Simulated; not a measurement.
# Simulated STM of Y2CO2 MXene, 3 layers, AB

Aim: Tersoff-Hamann images and vacuum spectra of Y2CO2 MXene, 3 layers, AB.

Program: an electronic-structure code. Level of theory: plane-wave DFT, LDA, built-in PAW, in the first sound run; inputs show where later runs differ. Results are calculated unless marked as measured.

**1. Set-up**

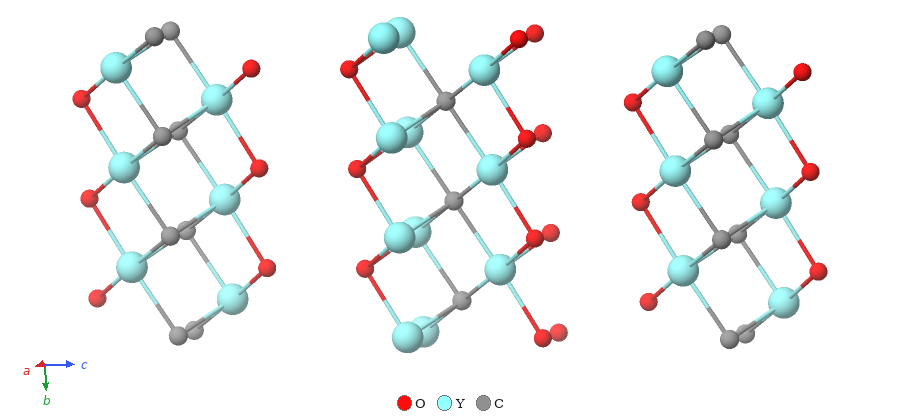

The starting structure, seen from the side, with the c axis across the page (oxygen red, yttrium teal, carbon grey). 1×3×1 cells are drawn. Bonds to atoms that aren't drawn are left out. Some periodic images of atoms are drawn too.

The cell holds 15 atoms: 6 O, 6 Y and 3 C. Cell: a = 3.478 Å, b = 3.478 Å, c = 74.188 Å, α = 90.0°, β = 90.0°, γ = 120.0°. Vacuum lies along c.

Coordinates:

```xyz
15
Lattice="3.4778 0.0000 0.0000 -1.7389 3.0118 0.0000 0.0000 0.0000 74.1879" Properties=species:S:1:pos:R:3
O     0.0000    2.0079   26.3000
Y     1.7389    1.0039   27.5591
C     0.0000    0.0000   28.9313
Y     0.0000    2.0079   30.3035
O     1.7389    1.0039   31.5626
O     1.7389    1.0039   34.4626
Y     0.0000    0.0000   35.7217
C     0.0000    2.0079   37.0939
Y     1.7389    1.0039   38.4662
O     0.0000    0.0000   39.7253
O     0.0000    2.0079   42.6253
Y     1.7389    1.0039   43.8844
C     0.0000    0.0000   45.2566
Y     0.0000    2.0079   46.6288
O     1.7389    1.0039   47.8879
```

**2. Relaxing the slab**

The starting cell is a guess, so the in-plane lattice and the atoms are relaxed first, with the slab cut off from its images along the normal.

Contents of input.yaml:

```yaml
crystal:
  lattice:
    - [3.47776, 0.0, 0.0]
    - [-1.73888, 3.0118285083, 0.0]
    - [0.0, 0.0, 74.1878988595]
  atoms:
    - { symbol: O, position: [0.3333333333, 0.6666666667, 0.354505255] }
    - { symbol: "Y", position: [0.6666666667, 0.3333333333, 0.3714768238] }
    - { symbol: C, position: [0.0, 0.0, 0.3899735256] }
    - { symbol: "Y", position: [0.3333333333, 0.6666666667, 0.4084702274] }
    - { symbol: O, position: [0.6666666667, 0.3333333333, 0.4254417963] }
    - { symbol: O, position: [0.6666666667, 0.3333333333, 0.4645317293] }
    - { symbol: "Y", position: [0.0, 0.0, 0.4815032982] }
    - { symbol: C, position: [0.3333333333, 0.6666666667, 0.5] }
    - { symbol: "Y", position: [0.6666666667, 0.3333333333, 0.5184967018] }
    - { symbol: O, position: [0.0, 0.0, 0.5354682707] }
    - { symbol: O, position: [0.3333333333, 0.6666666667, 0.5745582037] }
    - { symbol: "Y", position: [0.6666666667, 0.3333333333, 0.5915297726] }
    - { symbol: C, position: [0.0, 0.0, 0.6100264744] }
    - { symbol: "Y", position: [0.3333333333, 0.6666666667, 0.6285231762] }
    - { symbol: O, position: [0.6666666667, 0.3333333333, 0.645494745] }
  periodic: [true, true, false]
kpoints:
  mp_grid: { grid: [9, 9, 1] }
hamiltonian:
  xc: lda
scf:
  occupations: { method: fermi_dirac, width: 0.05 }
  convergence: { dr2_threshold: 1.0e-09 }
relax:
  f_tol: 0.015
  max_steps: 90
  cell: {}
output:
  write_potential: true
  write_density: true
  volumetric_format: npy
```

On the command line:

```console
> dft run input.yaml --threads 4 --pin off --max-ram 6144MiB --backend cpu --events-out ev --progress --plain --runs-dir out
```

Numbers of over 12 decimals in the logs are rounded to 6 here.

Output:

```text
Warning: relax.cell: scf.convergence.dr2_threshold = 1e-9 eV is looser than the 1.50331427587e-10 eV advised for a relaxation that steers and ends on the stress (1e-10 eV for each atom of the cell: 15, times the square of relax.cell.stress_2d_tol = 0.05 N/m over 31.6 Å (the atoms' height at the walk's start and 5 Å past either face), 1.583e-2 GPa, over a crystal's default 0.05). What an SCF threshold leaves in a stress goes as its square root, and in the free energy as the threshold itself, and one threshold admits the most on a small cell: [figures from the program's tests cut] Set scf.convergence.dr2_threshold to 1.50331427587e-10 eV or tighter. [rest of the remark cut]
Engine: dft, aarch64-unknown-linux-gnu
Pseudopotentials: kind: paw
Pseudopotential: O, paw, valence charge 6, recommended cutoff 420 eV (normal), O.paw
Pseudopotential: Y, paw, valence charge 11, recommended cutoff 420 eV (normal), Y.paw
Pseudopotential: C, paw, valence charge 4, recommended cutoff 420 eV (normal), C.paw
Functional definition: SPW92
  exchange = slater_x
  correlation = pw_c
Crystal: 15 atoms, lattice volume = 777.075 Å³
Basis set: ecut = 420 eV, 15133 PW (Γ)
Bands: 72, of which v1, the nominal top of the filled ones, is band 57 counted from 1 (56 counted from 0)
Symmetry: 6 space group operations
Space group: P3m1 (ITA 156), of the structure as read, at distance tolerance 9.2e-5 Å
k-points: 12 of 81 (time reversal used)
Non-local potential: O, projectors of the file, l = 0: 2, l = 1: 2, l = 2: 1
Non-local potential: Y, projectors of the file, l = 0: 3, l = 1: 2, l = 2: 2, l = 3: 1
Non-local potential: C, projectors of the file, l = 0: 2, l = 1: 2, l = 2: 1
PAW form: soft (Blöchl's): semilocal exchange-correlation on the pseudo side does not see the compensation charge
PAW frozen core: O, regenerated for the run's functional, and the local potential with it (the file was generated under x = pbe(κ = 0.804, μ = 0.219515), c = pbe(β = 0.066725))
PAW frozen core: Y, regenerated for the run's functional, and the local potential with it (the file was generated under x = pbe(κ = 0.804, μ = 0.219515), c = pbe(β = 0.066725))
PAW frozen core: C, regenerated for the run's functional, and the local potential with it (the file was generated under x = pbe(κ = 0.804, μ = 0.219515), c = pbe(β = 0.066725))
PAW one-centre angular grid: O, 110 points (default); XC on 64 Gauss nodes
PAW one-centre angular grid: Y, 590 points (default); XC on 64 Gauss nodes
PAW one-centre angular grid: C, 110 points (default); XC on 64 Gauss nodes
Initial density: superposition of atomic densities (neutral atoms: chi_scale 0, normalization atom), corrected by the library's trained network
Initial wavefunctions: pseudopotential atomic-orbital guess
Functional: x = slater, c = lda
SCF iter   1: F=—  HF=-26537.016204 eV  |F-HF|=—  |Δ(HF+E_count)|=         —  Δρ=9.17e-3  dr2=1.04e0  ethr=1.77e-3  ⟨swp⟩=11.4  Hψ=5310  notcnv=0  defer=50
preconditioner: auto → LDOS  [metal: Δε(μ)=0.030 eV  Ē_g=14.052 eV  σ=0.050 eV  W_gap=0.15  n_scr=46 (ndim 8)  ℏωp=13.5 eV  f_vac=0.678  D(μ)=17.84/eV (n_scr^D=48)  β→1.0]
SCF iter   2: F=—  HF=-26536.905563 eV  |F-HF|=—  |Δ(HF+E_count)|=   1.11e-1  Δρ=2.97e-3  dr2=1.79e-1  ethr=9.09e-4  ⟨swp⟩=3.0  Hψ=1550  notcnv=0  defer=57
SCF iter   3: F=—  HF=-26536.904270 eV  |F-HF|=—  |Δ(HF+E_count)|=   1.29e-3  Δρ=1.66e-3  dr2=2.86e-2  ethr=1.57e-4  ⟨swp⟩=3.2  Hψ=1670  notcnv=0  defer=57
SCF iter   4: F=—  HF=-26536.900575 eV  |F-HF|=—  |Δ(HF+E_count)|=   3.69e-3  Δρ=4.30e-4  dr2=5.69e-3  ethr=2.51e-5  ⟨swp⟩=3.2  Hψ=1899  notcnv=0  defer=57
SCF iter   5: F=—  HF=-26536.900178 eV  |F-HF|=—  |Δ(HF+E_count)|=   3.97e-4  Δρ=2.00e-4  dr2=8.27e-4  ethr=4.99e-6  ⟨swp⟩=2.7  Hψ=1489  notcnv=0  defer=57
SCF iter   6: F=—  HF=-26536.900156 eV  |F-HF|=—  |Δ(HF+E_count)|=   2.20e-5  Δρ=1.01e-4  dr2=2.07e-4  ethr=7.26e-7  ⟨swp⟩=2.3  Hψ=1378  notcnv=0  defer=57
SCF iter   7: F=—  HF=-26536.900158 eV  |F-HF|=—  |Δ(HF+E_count)|=   1.83e-6  Δρ=4.28e-5  dr2=3.43e-5  ethr=1.81e-7  ⟨swp⟩=2.2  Hψ=1183  notcnv=0  defer=57
SCF iter   8: F=—  HF=-26536.900160 eV  |F-HF|=—  |Δ(HF+E_count)|=   1.72e-6  Δρ=1.44e-5  dr2=6.51e-6  ethr=3.01e-8  ⟨swp⟩=2.4  Hψ=1378  notcnv=0  defer=57
SCF iter   9: F=—  HF=-26536.900025 eV  |F-HF|=—  |Δ(HF+E_count)|=   1.35e-4  Δρ=6.52e-6  dr2=7.32e-7  ethr=5.71e-9  ⟨swp⟩=2.5  Hψ=1412  notcnv=0  defer=57
SCF iter  10: F=—  HF=-26536.900025 eV  |F-HF|=—  |Δ(HF+E_count)|=   1.52e-8  Δρ=2.12e-6  dr2=2.10e-7  ethr=6.42e-10  ⟨swp⟩=2.8  Hψ=1530  notcnv=0  defer=57
SCF iter  11: F=—  HF=-26536.900025 eV  |F-HF|=—  |Δ(HF+E_count)|=   7.46e-9  Δρ=6.95e-7  dr2=8.09e-9  ethr=1.84e-10  ⟨swp⟩=2.0  Hψ=1123  notcnv=0  defer=57
SCF iter  12: F=—  HF=-26536.900025 eV  |F-HF|=—  |Δ(HF+E_count)|=  3.64e-11  Δρ=2.59e-7  dr2=1.21e-9  ethr=7.09e-12  ⟨swp⟩=3.2  Hψ=1906  notcnv=0  defer=57
SCF iter  13: F=-26536.900025 eV  HF=-26536.900025 eV  |F-HF|=9.31e-10  |Δ(HF+E_count)|=  5.82e-11  Δρ=1.36e-7  dr2=3.73e-10  ethr=1.00e-12  ⟨swp⟩=10.8  Hψ=6386  notcnv=0
SCF 1 converged in 13 iterations: F = -26536.900025 eV  dr2 = 3.73e-10
  greatest PAW one-centre occupation: 0.993 electrons in one spin orbital (limit 2), on the Y atom at site 8 (counted from 0), in its partial waves of l = 0
relax step   1: F+E_penalty+E_count = -26536.90002471 eV  Δ(F+E_penalty+E_count) = +0.000e0 eV  max|allowed force component| = 5.310e0 eV/Å  Δτ_max = 0.0000 Å  P = -6.903 N/m  Ω = 777.075 Å³  fix = [c, alpha, beta]  reactions: c +0.000 N/m  (13 SCF iters, accepted)
Crystal: 15 atoms, lattice volume = 777.402 Å³
Basis set: ecut = 420 eV, 15157 PW (Γ)
Initial density: handed on by an earlier stage of this run
Initial wavefunctions: those handed on with the density
SCF iter   1: F=—  HF=-26545.255126 eV  |F-HF|=—  |Δ(HF+E_count)|=         —  Δρ=3.32e-2  dr2=1.37e1  ethr=3.10e-3  ⟨swp⟩=10.8  Hψ=3894  notcnv=0  defer=41
preconditioner: auto → LDOS  [metal: Δε(μ)=0.014 eV  Ē_g=14.856 eV  σ=0.050 eV  W_gap=0.07  n_scr=46 (ndim 8)  ℏωp=13.5 eV  f_vac=0.671  D(μ)=13.31/eV (n_scr^D=40)  β→1.0]
SCF iter   2: F=—  HF=-26543.746458 eV  |F-HF|=—  |Δ(HF+E_count)|=    1.51e0  Δρ=2.18e-2  dr2=2.82e0  ethr=3.10e-3  ⟨swp⟩=3.4  Hψ=1816  notcnv=0  defer=62
SCF iter   3: F=—  HF=-26543.381908 eV  |F-HF|=—  |Δ(HF+E_count)|=   3.65e-1  Δρ=9.92e-3  dr2=2.12e0  ethr=2.48e-3  ⟨swp⟩=2.6  Hψ=1493  notcnv=0  defer=62
SCF iter   4: F=—  HF=-26543.194353 eV  |F-HF|=—  |Δ(HF+E_count)|=   1.88e-1  Δρ=7.80e-3  dr2=9.23e-1  ethr=1.86e-3  ⟨swp⟩=1.8  Hψ=970  notcnv=0  defer=62
[...]
relax step   9: F+E_penalty+E_count = -26544.46090548 eV  Δ(F+E_penalty+E_count) = -6.290e-5 eV  max|allowed force component| = 1.448e-2 eV/Å  Δτ_max = 0.0419 Å  P = -0.014 N/m  Ω = 775.827 Å³  energy of the carried Pulay correction = +1.205e-3 eV  fix = [c, alpha, beta]  reactions: c -0.000 N/m  (13 SCF iters, accepted)
relax step  10: F+E_penalty+E_count = -26544.45984307 eV  Δ(F+E_penalty+E_count) = +1.062e-3 eV  max|allowed force component| = 1.450e-2 eV/Å  Δτ_max = 0.0000 Å  P = -0.079 N/m  Ω = 775.827 Å³  fix = [c, alpha, beta]  reactions: c -0.000 N/m  stress off target by 7.87e-2 N/m on what of the cell is left free  SCF on the basis re-selected at this cell (its energy is not comparable with the rows above)  (5 SCF iters)
relax step  11: F+E_penalty+E_count = -26544.46011900 eV  Δ(F+E_penalty+E_count) = -2.759e-4 eV  max|allowed force component| = 4.875e-3 eV/Å  Δτ_max = 0.0055 Å  P = -0.005 N/m  Ω = 775.579 Å³  energy of the carried Pulay correction = +2.291e-4 eV  fix = [c, alpha, beta]  reactions: c -0.000 N/m  (11 SCF iters, accepted)
iter 1 solved again at ethr=6.20e-8 eV; its pass at ethr=3.10e-3 eV (dr2=7.06e-5 eV) is discarded
SCF iter   1: F=—  HF=-26544.460038 eV  |F-HF|=—  |Δ(HF+E_count)|=         —  Δρ=1.35e-6  dr2=5.20e-9  ethr=6.20e-8  ⟨swp⟩=6.8  Hψ=9731  notcnv=0
eigensolver tolerance schedule: the retry pair's looser diagonalisation over-reported the residual by 13592.50 of it (diagonalisation noise at 0.37 of the residual, at the tolerance the schedule requests for it); recorded, not acted on — ethr = c·dr2/N_el stays at c = 1.0e-1
preconditioner: auto → LDOS  [metal: Δε(μ)=0.004 eV  Ē_g=14.693 eV  σ=0.050 eV  W_gap=0.02  n_scr=46 (ndim 8)  ℏωp=13.5 eV  f_vac=0.682  D(μ)=15.74/eV (n_scr^D=44)  β→1.0]
SCF iter   2: F=—  HF=-26544.459905 eV  |F-HF|=—  |Δ(HF+E_count)|=   1.32e-4  Δρ=7.13e-7  dr2=6.57e-9  ethr=4.56e-12  ⟨swp⟩=5.5  Hψ=3429  notcnv=0
SCF iter   3: F=—  HF=-26544.459905 eV  |F-HF|=—  |Δ(HF+E_count)|=  9.13e-10  Δρ=2.23e-7  dr2=1.93e-9  ethr=4.56e-12  ⟨swp⟩=2.4  Hψ=1238  notcnv=0
SCF iter   4: F=-26544.459905 eV  HF=-26544.459905 eV  |F-HF|=1.20e-10  |Δ(HF+E_count)|=  3.78e-10  Δρ=1.62e-7  dr2=5.76e-10  ethr=1.00e-12  ⟨swp⟩=17.9  Hψ=7208  notcnv=0
SCF 12 converged in 4 iterations: F = -26544.459905 eV  dr2 = 5.76e-10
relax step  12: F+E_penalty+E_count = -26544.45990536 eV  Δ(F+E_penalty+E_count) = +2.136e-4 eV  max|allowed force component| = 4.887e-3 eV/Å  Δτ_max = 0.0000 Å  P = -0.007 N/m  Ω = 775.579 Å³  fix = [c, alpha, beta]  reactions: c -0.000 N/m  stress off target by 6.99e-3 N/m on what of the cell is left free  SCF on the basis re-selected at this cell (its energy is not comparable with the rows above)  (4 SCF iters)
basis re-selected at this cell: Δ(F+E_penalty+E_count) = +2.136e-4 eV, ΔP = -0.002 N/m vs the last step (what re-selecting the basis moved, of the pressure what is left beyond the Pulay correction that the steps carried, after the strain that the cell walked since its last selection, with what the two solves' SCF thresholds leave and, on support functions, any second-order correction that the steps lacked; it is no m [...]
WARN: The output density's exchange-correlation potential varies sharply where the density is thin. Do not read a vacuum level from v_tot or v_xc, or from such a field of the output density. On a cell that repeats whose density bears no net charge and no dipole along the vacuum's axis use v_es (v_loc + v_h of the components); under efield.dipole_correction with no amplitude use v_es + v_field, which holds any externa [...]
SCF converged after 4 iterations
Free energy (F): -26544.459905 eV
Harris-Foulkes:  -26544.459905 eV  (|F-HF|=1.20e-10)
Internal energy: -26544.338065 eV  (E = F + TS)
E sigma→0 (E₀):  -26544.398985 eV
Entropy (-TS):   -0.121840 eV (-8.123 meV/atom)
Fermi energy:    -5.994803 eV
--- Per-component energies (eV) ---
  E_band       = -2246.593463
  E_kinetic    = 3143.270796
  E_local      = -1214645.963671  (includes V_loc(G=0)·N_el)
  E_nonlocal   = 708.221273
  E_hartree    = 605529.854156
  E_xc         = -1611.846166
  E_vxc        = -1933.029227  (∫ρ·V_xc dr)
  E_paw        = -17501.000643  (= ΣΔE_a)
  E_vpaw       = -578.807211  (= ΣTr[D̂ρ^β])
  E_aug_tail   = 0.015042  (compensation charges beyond the density's cutoff)
  E_ewald      = 597830.363607
  E_core_change = 2.747541  (= ΣΔE_core)
  E_smearing   = -0.121840  (= −TS)
  E_closure    = -0.000000  (closes the sum)
  Σ components = -26544.459905   (vs F -26544.459905, Δ=0.00e0)
--- Forces (eV/Å), atoms counted from 1 ---
  atom   1  O     -0.00000000     0.00000000     0.00084740
  atom   2  Y      0.00000000    -0.00000000    -0.00151967
  atom   3  C      0.00000000    -0.00000000     0.00039785
  atom   4  Y      0.00000000     0.00000000     0.00061680
  atom   5  O      0.00000000    -0.00000000     0.00033012
  atom   6  O     -0.00000000     0.00000000    -0.00090230
  atom   7  Y      0.00000000    -0.00000000    -0.00047014
  atom   8  C      0.00000000    -0.00000000    -0.00232295
  atom   9  Y      0.00000000     0.00000000     0.00493934
  atom  10  O     -0.00000000    -0.00000000    -0.00154991
  atom  11  O     -0.00000000     0.00000000     0.00111452
  atom  12  Y      0.00000000    -0.00000000    -0.00455778
  atom  13  C      0.00000000     0.00000000     0.00154115
  atom  14  Y     -0.00000000     0.00000000     0.00209346
  atom  15  O      0.00000000    -0.00000000     0.00023402
  max |Σ_I F_I| component: 7.92e-4 eV/Å
--- 2D stress c σ (N/m, compression-positive) ---
       -0.006988       0.000000      -0.000000
        0.000000      -0.006988      -0.000000
       -0.000000      -0.000000      -0.000000
  P = ½ c Tr σ = -0.0070 N/m
--- Band table (eV; the first three rows and the last of 12) ---
  k-point 0: bands = [... 53 lower, -6.1181, -4.8347, -4.8347, -4.8262, -4.8262, -4.8242, -4.8242, -1.7417, ... 11 higher]
  k-point 1: bands = [... 53 lower, -5.9914, -5.4287, -5.4093, -5.3950, -5.0274, -5.0171, -5.0151, -1.6829, ... 11 higher]
  k-point 2: bands = [... 53 lower, -6.4013, -5.9395, -5.9088, -5.8804, -5.3901, -5.3803, -5.3785, -1.9443, ... 11 higher]
  k-point 11: bands = [... 53 lower, -6.8000, -6.7804, -6.7556, -6.7548, -6.7405, -6.7397, -6.6791, -1.9740, ... 11 higher]
  the weakly bound empty levels are not read free of the cell's end (no_gap_told)
--- Relaxed structure (10 steps of the walk, 10 accepted, 2 SCFs on fresh bases) ---
  F+E_penalty+E_count = -26544.45990536 eV   max|allowed force component| = 4.887e-3 eV/Å   (the final SCF, on the basis selected at the relaxed cell)
  cell:  # Å, volume = 775.5793 Å³
    - [3.474412, 0.0, 0]
    - [-1.737206, 3.008929, 0]
    - [0, 0, 74.1878988595]
  atoms:
    - { symbol: O, position: [0.333333, 0.666667, 0.358816] }
    - { symbol: Y, position: [0.666667, 0.333333, 0.368675] }
    - { symbol: C, position: [-1.8257000845975394e-17, -1.8503717076816678e-17, 0.391742] }
    - { symbol: Y, position: [0.333333, 0.666667, 0.414770] }
    - { symbol: O, position: [0.666667, 0.333333, 0.424638] }
    - { symbol: O, position: [0.666667, 0.333333, 0.469750] }
    - { symbol: Y, position: [-1.8257000845975394e-17, -1.8503717076816678e-17, 0.479611] }
    - { symbol: C, position: [0.333333, 0.666667, 0.502644] }
    - { symbol: Y, position: [0.666667, 0.333333, 0.525623] }
    - { symbol: O, position: [-1.8257000845975397e-17, -1.8503717076816678e-17, 0.535542] }
    - { symbol: O, position: [0.333333, 0.666667, 0.572719] }
    - { symbol: Y, position: [0.666667, 0.333333, 0.582641] }
    - { symbol: C, position: [-1.8257000845975394e-17, -1.8503717076816678e-17, 0.605614] }
    - { symbol: Y, position: [0.333333, 0.666667, 0.628676] }
    - { symbol: O, position: [0.666667, 0.333333, 0.638538] }
```

Wall time 4.6 min (4 threads of Arm Neoverse V2, shared host); peak memory 1.6 GiB.

Step by step:

```
step  energy less that of the first step (eV)  largest force component (eV/Å)  volume (Å³)
   1                                   0.0000                          5.3102       777.08
   2                                  -6.1795                          2.2644       777.40
   3                                  -7.2693                          0.8707       761.37
   4                                  -7.5409                          0.1326       778.74
   5                                  -7.5584                          0.0441       774.56
   6                                  -7.5604                          0.0370       774.99
   7                                  -7.5606                          0.0181       775.49
   8                                  -7.5608                          0.0096       775.72
   9                                  -7.5609                          0.0145       775.83
 10*                                  -7.5598                          0.0145       775.83
  11                                  -7.5601                          0.0049       775.58
 12*                                  -7.5599                          0.0049       775.58
```

Relaxation steps marked * repeat the geometry before them on a plane-wave basis chosen anew for their cell, so energy and pressure can jump there.

Forces are held to the 6 operations that the run works with; a distortion that breaks them can't arise in this run.

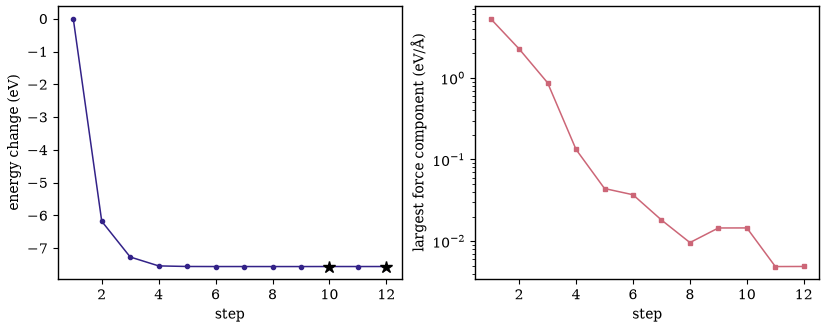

Energy and largest force along the relaxation. Stars mark steps on a basis chosen anew.

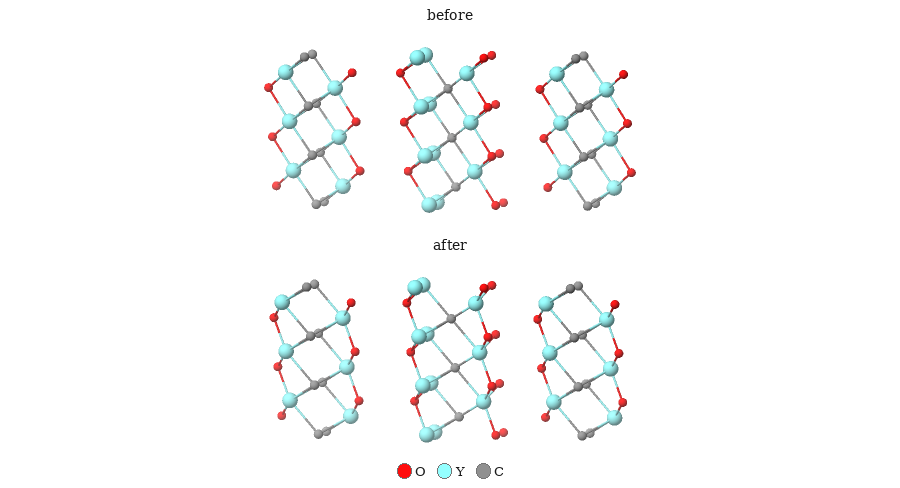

The structure before and after the relaxation, drawn at the same scale. Bonds to atoms that aren't drawn are left out.

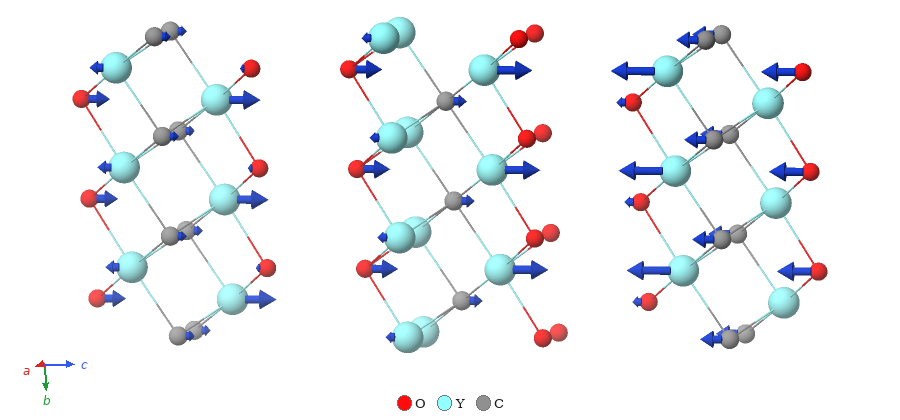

Displacements in the relaxation, exaggerated, measured against the changing cell; the longest in the cell stands for 0.66 Å. Bonds to atoms that aren't drawn are left out. 1×3×1 cells are drawn. Some periodic images of atoms are drawn too.

```
cell as run  before  after  change
      a (Å)   3.478  3.474  -0.1 %
      b (Å)   3.478  3.474  -0.1 %
```

The atoms that moved most (Å, along periodic axes as changes of fractional coordinates times the final cell, across vacuum about the mean position):

```
atom     dx     dy      dz  length
 Y12  0.000  0.000  -0.659   0.659
  Y9  0.000  0.000   0.529   0.529
 O15  0.000  0.000  -0.516   0.516
  Y4  0.000  0.000   0.467   0.467
  O6  0.000  0.000   0.387   0.387
 C13  0.000  0.000  -0.327   0.327
  O1  0.000  0.000   0.320   0.320
  Y2  0.000  0.000  -0.208   0.208
```

The relaxed structure:

```xyz
15
Lattice="3.4744 0.0000 0.0000 -1.7372 3.0089 0.0000 0.0000 0.0000 74.1879" Properties=species:S:1:pos:R:3
O     0.0000    2.0060   26.6198
Y     1.7372    1.0030   27.3512
C     0.0000    0.0000   29.0625
Y     0.0000    2.0060   30.7709
O     1.7372    1.0030   31.5030
O     1.7372    1.0030   34.8498
Y     0.0000    0.0000   35.5813
C     0.0000    2.0060   37.2901
Y     1.7372    1.0030   38.9949
O     0.0000    0.0000   39.7307
O     0.0000    2.0060   42.4888
Y     1.7372    1.0030   43.2249
C     0.0000    0.0000   44.9293
Y     0.0000    2.0060   46.6402
O     1.7372    1.0030   47.3718
```

This step gave:

* energy at zero smearing: -26544.3990 eV

The lattice constant a goes from 3.478 to 3.474 Å.

(Part 1 of 3 ends here.)

[Logs are printed without paths, hosts, clocks, repeated set-up lines and the standing remarks that a program may print on its own settings, such as how far it seeks lower states.]

[Hosts, paths, dates, database ids (printed as entryN), source tags and the programs' standing remarks are cut or masked in the printed files.]
